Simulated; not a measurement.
# PtSe2 monolayer (2H): modes against uniaxial strain along a, the zigzag direction, with the width clamped, part 2 of 2

Aim: how do the optical modes of PtSe2 monolayer (2H) shift and split under this strain?

DFT PBE, scalar-relativistic, plane waves, PAW; PAW set soft_1.

So far. Step 4 (Tight relaxation): The largest force component left is 0.043 meV/Å, within the tolerances set.

### Step 5. Modes at rest

The force constants come from the linear response of the density to a displacement.

The modes at rest are the reference of the series.

Input file input.yaml:

```yaml
crystal:
  lattice:
    - [3.6356522759, 0.0, 0.0]
    - [-1.817826138, 3.1485672303, 0.0]
    - [0.0, 0.0, 30.46]
  atoms:
    - { symbol: Pt, position: [0.3333333333, 0.6666666667, 0.3282994091] }
    - { symbol: Se, position: [0.6666666667, 0.3333333333, 0.3766691291] }
    - { symbol: Se, position: [0.6666666667, 0.3333333333, 0.279929689] }
  periodic: [true, true, false]
kpoints:
  mp_grid: { grid: [15, 15, 1] }
hamiltonian:
  xc: pbe
  pseudopotentials: { kind: paw, paw: { folder: soft_1 } }
scf:
  occupations: { method: methfessel_paxton, width: 0.2 }
output:
  eigenvalues: true
phonons:
  method: dfpt
```

The run is started by

```sh
> dft run input.yaml --threads 4 --pin off --max-ram 16384MiB --backend cpu --events-out ev --progress --plain --runs-dir out
```

Numbers of over 12 decimals in the logs are rounded to 6 here.

The program printed:

```text
Warning: crystal.symmetry: narrowed to the stabiliser of the run's FFT grids — unitary ops 12 → 6. A phonons.method: dfpt run fills in the rows of the dynamical matrix that it does not solve by its symmetry operations, which is exact only for operations that map its FFT grids onto themselves: filled in by any other, the frequencies could depend on the order in which like atoms are typed, or, by more than the grids' own error, on where the crystal sits among the grids' points. Excluded: 6 operations. The run can therefore solve more perturbations, solve them on more k-points, or both, and cost more. [rest of the remark cut]
[...]
Crystal: 3 atoms, lattice volume = 348.679 Å³
Basis set: ecut = 420 eV, 6725 PW (Γ), exchange–correlation on 50×50×432 points (8 copies of the dense FFT grid, shifted against one another)
Bands: 30, of which v1, the nominal top of the filled ones, is band 25 counted from 1 (24 counted from 0)
Symmetry: 12 space group operations
k-points: 64 of 225 (irreducible under 2 space group operations, time reversal used)
[...]
SCF iter   1: F=—  HF=-23463.254534 eV  |F-HF|=—  |Δ(HF+E_count)|=         —  Δρ=2.84e-2  dr2=3.07e0  ethr=3.10e-3  ⟨swp⟩=11.8  Hψ=11098  notcnv=0
[...]
SCF iter  11: F=-23462.706953 eV  HF=-23462.706953 eV  |F-HF|=0.00e0  |Δ(HF+E_count)|=  5.57e-10  S|Δr|=    0.00e0  Δρ=2.19e-8  dr2=2.06e-12  ethr=1.00e-12  ⟨swp⟩=14.8  Hψ=13561  notcnv=0
SCF 1 converged in 11 iterations: F = -23462.706953 eV  dr2 = 2.06e-12
[...]
DFPT response loops at Γ: preconditioner auto → none (partly filled bands, converged f_vac=0.781); β = 0.50; Broyden in place of MSR1
SCF converged after 11 iterations
[...]
Free energy (F): -23462.706953 eV
[...]
Internal energy: -23462.707131 eV  (E = F + TS)
E sigma→0 (E₀):  -23462.706997 eV
Entropy (-TS):   0.000178 eV (0.059 meV/atom)
Fermi energy:    -4.714706 eV
Step filling:    the computed levels leave a gap of 0.0000 eV = 0.0 smearing widths at the electron count; against every level under it full and every level over it empty, smearing changes F+E_penalty+E_count by +1.022 meV and its σ→0 estimate by +0.978 meV
[...]
--- Band table (eV; the first three rows and the last of 64) ---
  k-point 0: bands = [... 21 lower, -7.2340, -6.2244, -4.1468, -4.1468, -3.9226, -3.9226, -2.0985, -0.4090, ... 1 higher]
  k-point 1: bands = [... 21 lower, -7.2844, -6.1656, -4.3402, -4.1725, -4.1035, -4.0250, -1.7904 (-1.7904°), -0.3298, ... 1 higher]
  k-point 2: bands = [... 21 lower, -7.4355, -6.0645, -4.7251, -4.6465, -4.3037, -3.9870, -1.1795 (-1.1795°), -0.1227, ... 1 higher]
  k-point 63: bands = [... 21 lower, -8.1281, -7.2270, -6.8778, -5.6041, -4.4089, -3.4877, -0.4292, 1.4510, ... 1 higher]
  ° read free of the cell's end (the report's vacuum.weakly_bound_levels)
--- Phonons (Γ-DFPT): 6 representative perturbations + reference, on 64 of 225 k-points (Σ response iterations 34) ---
  ASR residual: 3.510e-5 → 0.000e0 eV/Å²; symmetrization residual: 1.762e-4 eV/Å²
  The last average, over the group as it would stand without the narrowing to the FFT grids, took up to 6.635e-6 eV/Å² of the zone centre's force constants
  ASR residual per site (eV/Å²): 3.51e-5 2.64e-5 9.10e-6
  Γ frequencies (cm⁻¹): 0.00 0.00 0.00 102.42 102.42 106.60 106.60 130.23 192.04
  non-analytic LO–TO correction: not included (Born effective charges unavailable; polar crystals: no LO–TO splitting at Γ)
```

Elapsed: 3.4 min, on 4 threads of Arm Neoverse V1, shared host; peak memory 2.3 GiB.

Numbers from this step:

```yaml
sum_rule_residual_before_enforcement: 3.51e-5 eV/Å²
point_group: -6m2
highest_optical_mode_at_the_zone_centre_no_lo_to_term: 192.0 cm⁻¹
lowest_optical_zone_centre_mode: 102.4 cm⁻¹
```

Patterns of degenerate modes are one choice out of their space. The modes at Γ (shares of kinetic energy by element, %):

```csv
mode,frequency (cm⁻¹),symmetry,Pt %,Se %
1,0.0,acoustic,55,45
2,0.0,acoustic,55,45
3,0.0,acoustic,55,45
4,102.4,E'',0,100
5,102.4,E'',0,100
6,106.6,E',45,55
7,106.6,E',45,55
8,130.2,A2'',45,55
9,192.0,A1',0,100
```

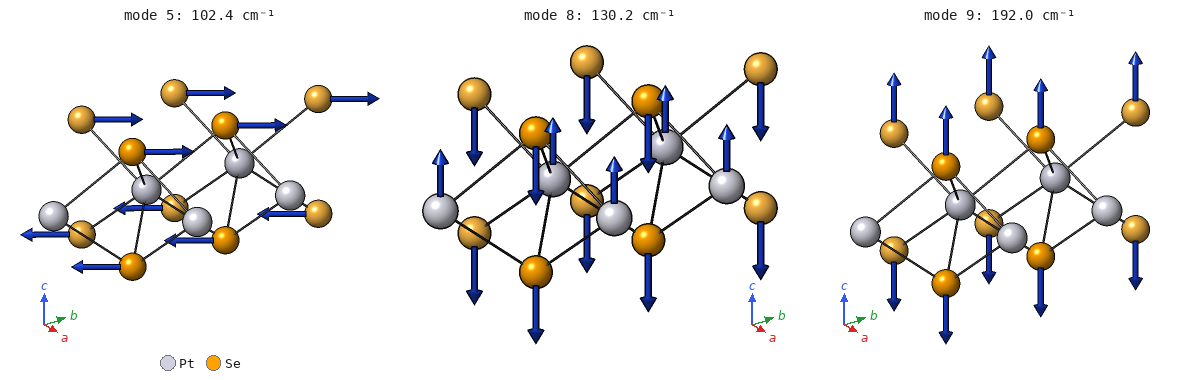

Displacement patterns of modes 5, 8 and 9 at Γ; arrows are exaggerated. 1×2×1 cells are drawn. Some periodic images of atoms are drawn too.

Before it was imposed, the acoustic sum rule was missed by 3.5e-5 eV/Å². Small misses are needed for a sound result but don't prove that mesh and cutoff are converged. The lowest optical mode is real, 102 cm⁻¹.

### Step 6. Relaxation of a member: uniaxial strain of +5 % along a, the zigzag direction, with the width clamped

The cell takes a uniaxial strain of +5 % along a, the zigzag direction, with the width clamped. The cell is held, and the atoms relax in it.

input.yaml, the sections that differ from step 5:

```yaml
crystal:
  lattice:
    - [3.8174348899, 0.0, 0.0]
    - [-1.9087174449, 3.1485672303, 0.0]
    - [0.0, 0.0, 30.46]
  atoms:
    - { symbol: Pt, position: [0.3262644751, 0.6525289502, 0.3282994091] }
    - { symbol: Se, position: [0.6702010958, 0.3404021917, 0.3751948214] }
    - { symbol: Se, position: [0.6702010958, 0.3404021917, 0.2814039968] }
  periodic: [true, true, false]
output:
  forces: true
  stress: true
  eigenvalues: true
relax:
  adjacent_minimum: "off"
  f_tol: 0.001
  max_steps: 60
# kpoints, hamiltonian, scf: as in step 5
# phonons: removed
```

The program printed:

```text
[...]
F+E_penalty+E_count = -23462.67562820 eV   max|allowed force component| = 1.994e-4 eV/Å
  cell:  # Å, volume = 366.1125 Å³
    - [3.8174348899, -3.031096256925558e-11, 0.0]
    - [-1.908717444925, 3.148567, 0.0]
    - [0.0, 0.0, 30.46]
  atoms:
    - { symbol: Pt, position: [0.324740, 0.649480, 0.3282994091] }
    - { symbol: Se, position: [0.670963, 0.341927, 0.374819] }
    - { symbol: Se, position: [0.670963, 0.341927, 0.281780] }
[key lines of the parts left out:]
SCF converged after 3 iterations
Free energy (F): -23462.675628 eV
Fermi energy:    -4.636607 eV
P = ½ c Tr σ = -1.1649 N/m
```

Run time: 87 s. Hardware: 4 threads; peak memory 1.1 GiB.

Step by step:

```csv
step,energy less that of the first step (eV),largest force component (eV/Å)
1,0.0000,0.1138
2,-0.0010,0.0688
3,-0.0015,0.0288
4,-0.0016,0.0105
5,-0.0017,0.0002
6,-0.0017,0.0002
```

Forces are held to the 4 operations that the run works with; a distortion that breaks them can't arise in this run.

The atoms that moved most (Å):

```csv
atom,dx,dy,dz,length
Se2,0.000,0.005,-0.011,0.012
Se3,0.000,0.005,0.011,0.012
Pt1,0.000,-0.010,0.000,0.010
```

Final coordinates:

```cif
data_structure
_symmetry_space_group_name_H-M 'P 1'
_symmetry_Int_Tables_number 1
_cell_length_a 3.8174
_cell_length_b 3.6819
_cell_length_c 30.4600
_cell_angle_alpha 90.000
_cell_angle_beta 90.000
_cell_angle_gamma 121.225
_cell_volume 366.11
loop_
_atom_site_label
_atom_site_type_symbol
_atom_site_fract_x
_atom_site_fract_y
_atom_site_fract_z
_atom_site_occupancy
Pt1 Pt 0.32474 0.64948 0.32830 1
Se2 Se 0.67096 0.34193 0.37482 1
Se3 Se 0.67096 0.34193 0.28178 1
```

Numbers from this step:

```
area per atom : 4.006 Å²
```

The largest force component left is 0.20 meV/Å.

### Step 7. Modes of this member: uniaxial strain of +5 % along a, the zigzag direction, with the width clamped

The zone-centre modes follow for uniaxial strain of +5 % along a, the zigzag direction, with the width clamped.

input.yaml, the sections that differ from step 6:

```yaml
crystal:
  lattice:
    - [3.8174348899, 0.0, 0.0]
    - [-1.9087174449, 3.1485672303, 0.0]
    - [0.0, 0.0, 30.46]
  atoms:
    - { symbol: Pt, position: [0.3247398217, 0.6494796434, 0.3282994091] }
    - { symbol: Se, position: [0.6709634225, 0.3419268451, 0.3748190147] }
    - { symbol: Se, position: [0.6709634225, 0.3419268451, 0.2817798035] }
  periodic: [true, true, false]
output:
  eigenvalues: true
phonons:
  method: dfpt
# kpoints, hamiltonian, scf: as in step 6
# relax: removed
```

The program printed:

```text
[...]
Crystal: 3 atoms, lattice volume = 366.112 Å³
Basis set: ecut = 420 eV, 7153 PW (Γ), exchange–correlation on 54×54×432 points (8 copies of the dense FFT grid, shifted against one another)
Bands: 30, of which v1, the nominal top of the filled ones, is band 25 counted from 1 (24 counted from 0)
Symmetry: 4 space group operations
k-points: 64 of 225 (irreducible under 2 space group operations, time reversal used)
[...]
SCF iter   1: F=—  HF=-23463.181100 eV  |F-HF|=—  |Δ(HF+E_count)|=         —  Δρ=2.70e-2  dr2=2.88e0  ethr=3.10e-3  ⟨swp⟩=11.4  Hψ=10915  notcnv=0
[...]
SCF iter  12: F=-23462.675628 eV  HF=-23462.675628 eV  |F-HF|=5.82e-11  |Δ(HF+E_count)|=  5.93e-10  S|Δr|=    0.00e0  Δρ=1.78e-8  dr2=1.31e-12  ethr=1.00e-12  ⟨swp⟩=15.0  Hψ=13631  notcnv=0
SCF 1 converged in 12 iterations: F = -23462.675628 eV  dr2 = 1.31e-12
[...]
SCF converged after 12 iterations
[...]
Free energy (F): -23462.675628 eV
[...]
Internal energy: -23462.673504 eV  (E = F + TS)
E sigma→0 (E₀):  -23462.675097 eV
Entropy (-TS):   -0.002124 eV (-0.708 meV/atom)
Fermi energy:    -4.636577 eV
[...]
--- Band table (eV; the first three rows and the last of 64) ---
  k-point 0: bands = [... 21 lower, -6.9939, -5.7795, -4.2853, -4.2136, -4.0367, -3.7943, -2.3694, -0.4501, ... 1 higher]
  k-point 1: bands = [... 21 lower, -7.0397, -5.7287, -4.4609, -4.3104, -4.0319, -3.9966, -2.0555, -0.3872, ... 1 higher]
  k-point 2: bands = [... 21 lower, -7.1759, -5.6582, -4.7908, -4.5735, -4.4701, -3.8890, -1.4429 (-1.4429°), -0.2049, ... 1 higher]
  k-point 63: bands = [... 21 lower, -8.0298, -7.1054, -6.9809, -5.5444, -4.3170, -3.4398, -0.2474, 1.3395, ... 1 higher]
  ° read free of the cell's end (the report's vacuum.weakly_bound_levels)
[...]
ASR residual: 5.167e-5 → 0.000e0 eV/Å²; symmetrization residual: 2.133e-5 eV/Å²
[...]
ASR residual per site (eV/Å²): 5.17e-5 1.48e-5 1.53e-5
  Γ frequencies (cm⁻¹): 0.00 0.00 0.00 86.03 97.35 100.32 107.49 126.94 188.92
[...]
```

Run time: 4.6 min. Hardware: 4 threads; peak memory 2.4 GiB.

Numbers from this step:

* sum-rule residual before enforcement: 5.17e-5 eV/Å²
* point group: mm2
* highest optical mode at the zone centre (no LO-TO term): 188.9 cm⁻¹
* lowest optical zone-centre mode: 86.03 cm⁻¹

Patterns of degenerate modes are one choice out of their space. Modes at Γ, with each element's share of the kinetic energy:

```csv
mode,frequency (cm⁻¹),symmetry,Pt %,Se %
1,0.0,acoustic,55,45
2,0.0,acoustic,55,45
3,0.0,acoustic,55,45
4,86.0,B1,13,87
5,97.3,B2,45,55
6,100.3,A2,0,100
7,107.5,A1,45,55
8,126.9,B1,32,68
9,188.9,A1,0,100
```

The lowest optical mode is real, 86.0 cm⁻¹, and the highest lies at 188.9 cm⁻¹.

### Step 8. A member of the series: uniaxial strain of -3 % along a, the zigzag direction, with the width clamped

The cell takes a uniaxial strain of -3 % along a, the zigzag direction, with the width clamped. The cell is held, and the atoms relax in it.

input.yaml, the sections that differ from step 7:

```yaml
crystal:
  lattice:
    - [3.5265827076, 0.0, 0.0]
    - [-1.7632913538, 3.1485672303, 0.0]
    - [0.0, 0.0, 30.46]
  atoms:
    - { symbol: Pt, position: [0.3367511687, 0.6735023374, 0.3282994091] }
    - { symbol: Se, position: [0.664957749, 0.3299154979, 0.3773649959] }
    - { symbol: Se, position: [0.664957749, 0.3299154979, 0.2792338222] }
  periodic: [true, true, false]
output:
  forces: true
  stress: true
  eigenvalues: true
relax:
  adjacent_minimum: "off"
  f_tol: 0.001
  max_steps: 60
# kpoints, hamiltonian, scf: as in step 7
# phonons: removed
```

The program printed:

```text
[...]
Crystal: 3 atoms, lattice volume = 338.218 Å³
Basis set: ecut = 420 eV, 6519 PW (Γ), exchange–correlation on 48×50×432 points (8 copies of the dense FFT grid, shifted against one another)
Bands: 30, of which v1, the nominal top of the filled ones, is band 25 counted from 1 (24 counted from 0)
Symmetry: 4 space group operations
[...]
--- Relaxed structure (6 steps of the walk, 6 accepted, 0 SCFs on fresh bases) ---
  F+E_penalty+E_count = -23462.69376454 eV   max|allowed force component| = 5.806e-6 eV/Å
  cell:  # Å, volume = 338.2182 Å³
    - [3.5265827076, 0.0, 0.0]
    - [-1.7632913538, 3.1485672303, 0.0]
    - [0.0, 0.0, 30.46]
  atoms:
    - { symbol: Pt, position: [0.338270, 0.676539, 0.328299] }
    - { symbol: Se, position: [0.664199, 0.328397, 0.377704] }
    - { symbol: Se, position: [0.664199, 0.328397, 0.278895] }
[key lines of the parts left out:]
SCF converged after 4 iterations
Free energy (F): -23462.693765 eV
Fermi energy:    -4.732189 eV
P = ½ c Tr σ = 0.9482 N/m
```

Wall time 86 s (4 threads); peak memory 0.99 GiB; 5.6 min of CPU time.

The steps of the relaxation:

```csv
step,energy less that of the first step (eV),largest force component (eV/Å)
1,0.0000,0.1172
2,-0.0010,0.0781
3,-0.0015,0.0354
4,-0.0017,0.0012
5,-0.0017,0.0012
6,-0.0017,0.0000
```

The run keeps the 4 symmetry operations that it works with, so distortions that break them were not tested.

The atoms that moved most (Å):

```csv
atom,dx,dy,dz,length
Se3,0.000,-0.005,-0.010,0.011
Se2,0.000,-0.005,0.010,0.011
Pt1,0.000,0.010,0.000,0.010
```

The relaxed structure:

```xyz
3
Lattice="3.5266 0.0000 0.0000 -1.7633 3.1486 0.0000 0.0000 0.0000 30.4600" Properties=species:S:1:pos:R:3
Pt    0.0000    2.1301   10.0000
Se    1.7633    1.0340   11.5049
Se    1.7633    1.0340    8.4951
```

This step gave:

| Property | Result |
| --- | --- |
| area per atom | 3.701 Å² |

The largest force component left is 0.0058 meV/Å.

### Step 9. Zone-centre modes of the member: uniaxial strain of -3 % along a, the zigzag direction, with the width clamped

The zone-centre modes follow for uniaxial strain of -3 % along a, the zigzag direction, with the width clamped.

input.yaml, the sections that differ from step 8:

```yaml
crystal:
  lattice:
    - [3.5265827076, 0.0, 0.0]
    - [-1.7632913538, 3.1485672303, 0.0]
    - [0.0, 0.0, 30.46]
  atoms:
    - { symbol: Pt, position: [0.3382695476, 0.6765390953, 0.3282994091] }
    - { symbol: Se, position: [0.6641985595, 0.328397119, 0.3777038262] }
    - { symbol: Se, position: [0.6641985595, 0.328397119, 0.2788949919] }
  periodic: [true, true, false]
output:
  eigenvalues: true
phonons:
  method: dfpt
# kpoints, hamiltonian, scf: as in step 8
# relax: removed
```

The program printed:

```text
[...]
Crystal: 3 atoms, lattice volume = 338.218 Å³
Basis set: ecut = 420 eV, 6519 PW (Γ), exchange–correlation on 60×60×432 points (8 copies of the dense FFT grid, shifted against one another)
Bands: 30, of which v1, the nominal top of the filled ones, is band 25 counted from 1 (24 counted from 0)
Symmetry: 4 space group operations
[...]
k-point 63: bands = [... 21 lower, -8.1319, -7.3489, -6.6596, -5.6065, -4.4420, -3.4889, -0.5116, 1.4991, ... 1 higher]
  ° read free of the cell's end (the report's vacuum.weakly_bound_levels)
[...]
ASR residual: 1.558e-5 → 0.000e0 eV/Å²; symmetrization residual: 1.311e-5 eV/Å²
[...]
ASR residual per site (eV/Å²): 1.56e-5 1.32e-5 1.23e-5
  Γ frequencies (cm⁻¹): 0.00 0.00 0.00 101.25 102.35 118.92 121.08 136.01 193.43
[...]
[key lines of the parts left out:]
SCF converged after 12 iterations
Free energy (F): -23462.693765 eV
Fermi energy:    -4.732179 eV
```

Elapsed: 3.8 min, on 4 threads; peak memory 2.3 GiB.

This step gave:

```yaml
sum_rule_residual_before_enforcement: 1.56e-5 eV/Å²
highest_optical_mode_at_the_zone_centre_no_lo_to_term: 193.4 cm⁻¹
lowest_optical_zone_centre_mode: 101.2 cm⁻¹
```

Patterns of degenerate modes are one choice out of their space. The modes at Γ (shares of kinetic energy by element, %):

```csv
mode,frequency (cm⁻¹),symmetry,Pt %,Se %
1,0.0,acoustic,55,45
2,0.0,acoustic,55,45
3,0.0,acoustic,55,45
4,101.2,B1,4,96
5,102.3,A2,0,100
6,118.9,A1,45,55
7,121.1,B2,45,55
8,136.0,B1,41,59
9,193.4,A1,0,100
```

The lowest optical mode is real, 101 cm⁻¹, and the highest lies at 193.4 cm⁻¹.

### Step 10. The series together

The members are set side by side, also those not shown above.

Energies are extrapolated to zero smearing, and E0 is that at rest; the cell is clamped and the atoms are relaxed; all runs use 15×15×1 k points and Methfessel-Paxton smearing of 0.2 eV. State of the crystal along the series:

```csv
strain (%),E - E0 (meV/atom)
-3,4.101
-2,1.62
-1,0.306
0,0
1,0.5391
2,1.845
3,3.933
4,6.851
5,10.63
```

Optical modes are counted from below at rest and tracked from member to member by their patterns, and modes that stay within 0.3 cm⁻¹ of each other stand once; labels, where given, are those at rest, then, where named, those of the strained cell; the cell is clamped and the atoms are relaxed; all runs use 15×15×1 k points and Methfessel-Paxton smearing of 0.2 eV. Optical modes along the series:

```csv
strain (%),optical mode 1 E'' single part (cm⁻¹),optical mode 2 E'' to A2 single part (cm⁻¹),optical mode 3 E' single part (cm⁻¹),optical mode 4 E' to A1 single part (cm⁻¹),optical mode 5 A2'' (cm⁻¹),optical mode 6 A1' to A1 (cm⁻¹)
-3,101.2,102.3,121.1,118.9,136,193.4
-2,102.5,102.5,116.6,114.7,134.4,193.4
-1,103,102.5,111.3,110.2,132.5,192.8
0,102.4,102.4,106.6,106.6,130.2,192
1,100.5,102.5,103.4,104.6,128,191.3
2,97.58,102.6,101.4,104.4,126.4,190.7
3,94.07,102.2,99.97,105.1,125.8,190.1
4,90.1,101.5,98.77,106.4,126.1,189.6
5,86.03,100.3,97.35,107.5,126.9,188.9
```

Value and slope at zero strain of a cubic (a lower polynomial where under five rows exist) through the rows within 2 % of rest. Slopes at rest:

```csv
mode,frequency (cm⁻¹),shift per percent of strain (cm⁻¹)
optical mode 1 E'' single part,102.4,-1.24
optical mode 2 E'' to A2 single part,102.5,0.05
optical mode 3 E' single part,106.7,-4.01
optical mode 4 E' to A1 single part,106.7,-2.86
optical mode 5 A2'',130.2,-2.36
optical mode 6 A1' to A1,192.1,-0.78
```

### Step 11. Results

```
members                                                          : 9
highest optical mode at the zone centre (no LO-TO term), at rest : 192.0 cm⁻¹
optical mode 3 E' single part, shift per percent                 : -4.01 cm⁻¹
optical mode 4 E' to A1 single part, shift per percent           : -2.86 cm⁻¹
optical mode 5 A2'', shift per percent                           : -2.36 cm⁻¹
optical mode 6 A1' to A1, shift per percent                      : -0.78 cm⁻¹
```

The strain lowers the symmetry: the level at 106.6 cm⁻¹ splits, into 97.3 and 107.5 cm⁻¹ at +5 %. Within 2 % of rest several modes bend away from a straight line, so single slopes hold only near rest. The width is clamped, so the contraction across the strain that a free sheet shows is left out. These are harmonic frequencies at zero temperature: anharmonic shifts, linewidths and thermal expansion are left out. Spin-orbit coupling is left out, which can matter for the heavy elements here. With no gap, or one that is small against the smearing, the frequencies hang on the k mesh and the smearing, most of all near Kohn anomalies. A semilocal functional can close a gap that the real compound would have, so the metallic treatment may be an artefact of the level. The starting cell was built on a prototype and not taken from a measurement. Only the zone centre was solved, so an instability at another wavevector cannot show here.

[Logs are printed without paths, hosts, clocks, repeated set-up lines and the standing remarks that a program may print on its own settings, such as how far it seeks lower states.]

[Hosts, paths, dates, database ids (printed as entryN), source tags and the programs' standing remarks are cut or masked in the printed files.]
